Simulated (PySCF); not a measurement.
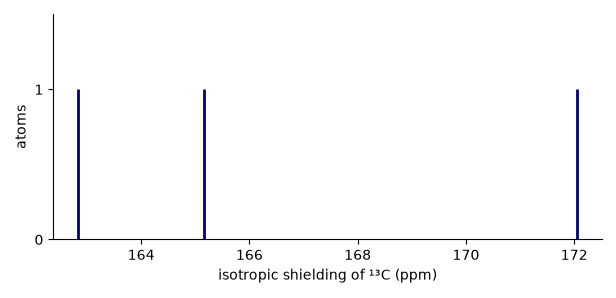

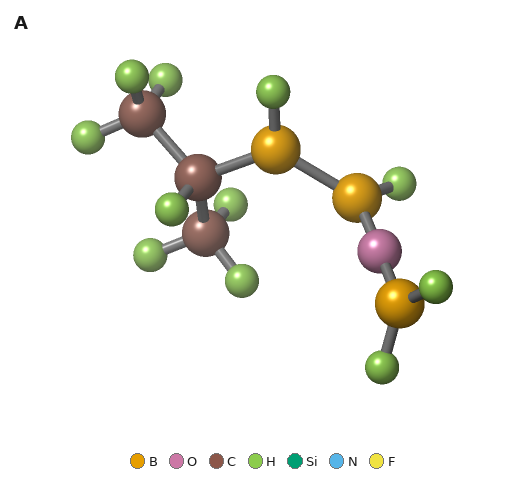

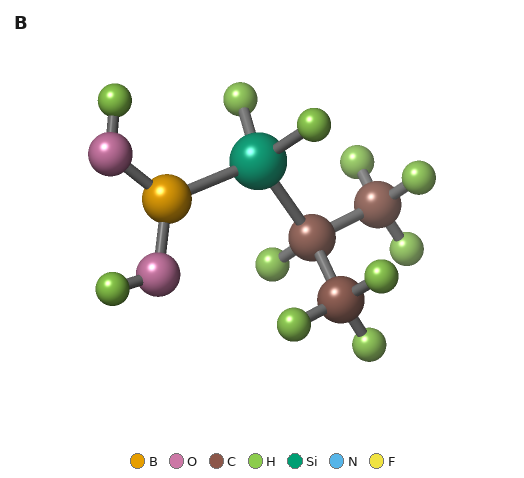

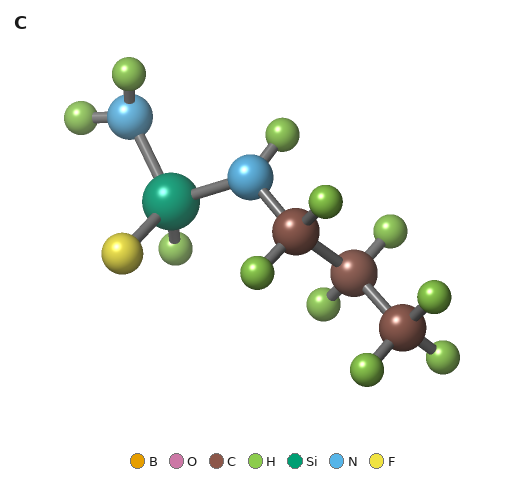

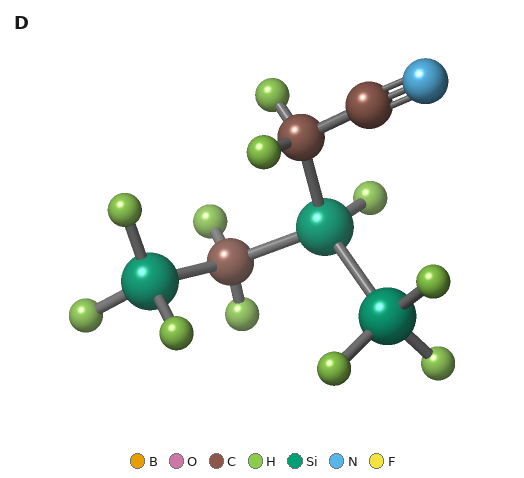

The sticks are computed shieldings of one of the molecules, for one fixed geometry (GFN2-xTB) with near-equal lines merged to their mean. Low shielding means a high chemical shift. Method: GIAO PBE0/pcSseg-1 NMR shielding, non-relativistic, gas phase (PySCF 2.14.0).

> Match the spectrum to a structure.

B, `CC(C)[SiH2]B(O)O`. Its 3 C atoms give lines at 162.8, 165.2, 172.0 ppm.

The geometry is semi-empirical. Around B, Si such bond lengths and angles can be off by a tenth of an ångström or more and by several degrees, and values that hang on the shape move with them.

Time and hardware: 4 timed runs behind this (PBE0/pcSseg-1 NMR shielding; inputs of 18 atoms) took 49 to 79 s of wall time each, on one thread of Arm Neoverse N1. The hosts were shared, so the times are rough.
